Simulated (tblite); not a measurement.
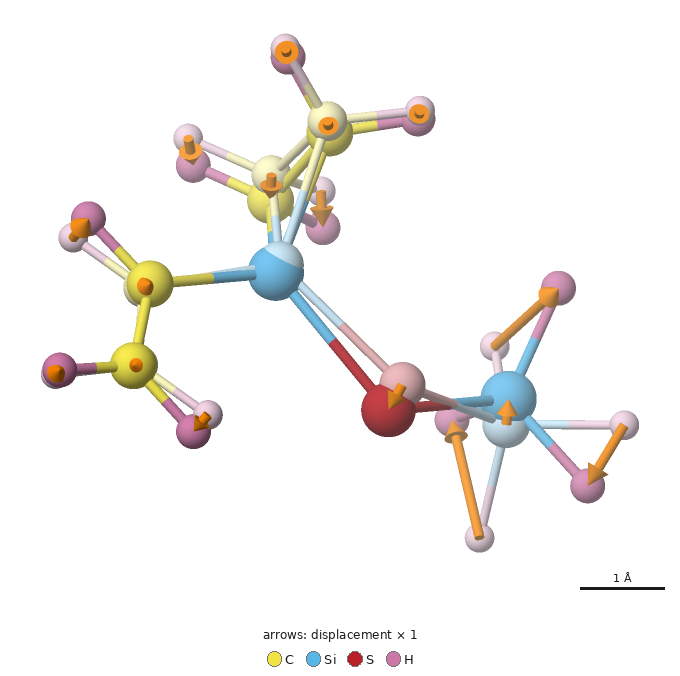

This is a relaxation of C4H10SSi2. The starting structure is drawn faded, the final one solid; orange arrows show the displacements, at their true length. The two geometries are superimposed by the best rigid fit.

Style: ball-and-stick. Shown at a tilt.

All numbers below come from GFN2-xTB geometry optimisation, gas phase (tblite 0.8.0). 

Question: Atoms of which element are displaced furthest, and by how much?

Answer: Hydrogen: up to 1.64 Å, against 0.35 Å for carbon.

Question: What did the optimiser do to the structure, and how much energy did it gain?

Answer: An H atom moves most after the best rigid fit: 1.64 Å. By element the largest moves are H 1.64 Å, C 0.35 Å, S 0.34 Å, Si 0.31 Å. Near-neighbour distances that change, for instance: S–Si 2.082 → 2.158 Å, C–H 1.125 → 1.081 Å, S–Si 2.105 → 2.144 Å, C–Si 1.852 → 1.885 Å. Bond angles that change, for instance: Si–S–Si 117.1° → 104.8°, C–Si–C 113.6° → 121.5°, C–C–H 114.6° → 122.3°. Among other motions, torsion angles change about S–Si by about 45°, S–Si by about 25°. The energy falls by 10.7 kcal/mol in 163 geometry steps. Cost: 4.7 s on 1 thread of Intel(R) Xeon(R) Processor @ 2.50GHz (shared host).
